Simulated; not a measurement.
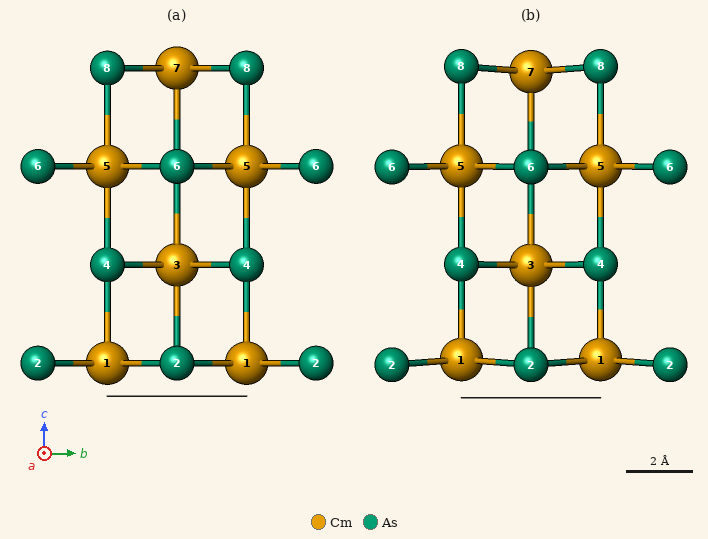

The structure of a slab of composition CmAs (cut from the Fm-3m phase) before (left) and after (right) a relaxation, at one scale.

Style: ball-and-stick. Shown: the 2 × 1 repeat of the cell, outlined in the plane, without the vacuum, along the a axis.

The slab is the (1 0 0) face of CmAs.

Theory: DFT PBE+U, scalar-relativistic, plane waves, PAW.

Input
```yaml
crystal:
  lattice:
    - [4.219746759, 0.0, 0.0]
    - [0.0, 4.219746759, 0.0]
    - [0.0, 0.0, 23.9514346446]
  atoms:
    - { symbol: Cm, position: [0.0, 0.0, 0.3131336436], spin: 7.53 }
    - { symbol: As, position: [0.5, 0.5, 0.3131336436], spin: -0.15 }
    - { symbol: Cm, position: [0.5, 0.5, 0.4377112145], spin: 7.53 }
    - { symbol: As, position: [0.0, 0.0, 0.4377112145], spin: -0.15 }
    - { symbol: Cm, position: [0.0, 0.0, 0.5622887855], spin: 7.53 }
    - { symbol: As, position: [0.5, 0.5, 0.5622887855], spin: -0.15 }
    - { symbol: Cm, position: [0.5, 0.5, 0.6868663564], spin: 7.53 }
    - { symbol: As, position: [0.0, 0.0, 0.6868663564], spin: -0.15 }
basis:
  ecutwfc: 420
kpoints:
  mp_grid: { grid: [6, 6, 1] }
hamiltonian:
  xc: pbe
  hubbard: { sites: [{ species: Cm, l: f, u_eff: 4.0 }] }
scf:
  occupations: { method: gaussian, width: 0.1 }
  lower_state_search: "off"
output:
  forces: true
  eigenvalues: true
  populations: true
  write_density: true
  write_potential: true
  elf: true
  volumetric_format: npy
magnetization:
  spin_polarized: true
relax:
  adjacent_minimum: "off"
  f_tol: 0.02
  max_steps: 60
efield:
  axis: 3
  dipole_correction: true
  ramp_width: 0.04
checkpoint:
  read: start.run
  write: ck
  compress: false
  write_wavefunctions: false
  write_every: 100000
```

Command:
```bash
dft run input.yaml --threads 4 --pin off --max-ram 10240MiB --backend cpu --events-out ev --progress --plain --runs-dir out
```

Q: Describe what moved and what it gained.

A: The largest moves relative to the structure's centre, 0.11 Å, are those of Cm1 and Cm7. Cm7 goes along the normal (−c). Largest moves by element: Cm 0.11 Å, As 0.05 Å. The cell stays as it was. Some distances before and after: As6–Cm7 2.984 → 2.893 Å, As2–Cm3 2.984 → 3.018 Å, Cm1–As2 2.984 → 2.988 Å. Among the angles between lasting bonds that change: As2–Cm1–As2 180.0° → 173.9°, Cm1–As2–Cm1 180.0° → 173.9°, As2–Cm1–As4 90.0° → 93.0°. The energy falls by 83.5 meV per cell of the calculation in 2 accepted moves (3 points after the start). Largest force component: 0.63 eV/Å at the start, 0.016 eV/Å at the end. 1 step only repeated the SCF at the same geometry. The run may lie on a higher electronic state than the lowest, so the end point isn't shown to be the ground-state structure. The run took 41 s on 4 threads of Intel(R) Xeon(R) 6975P-C (Granite Rapids), on a shared host, peak memory 1.7 GiB.
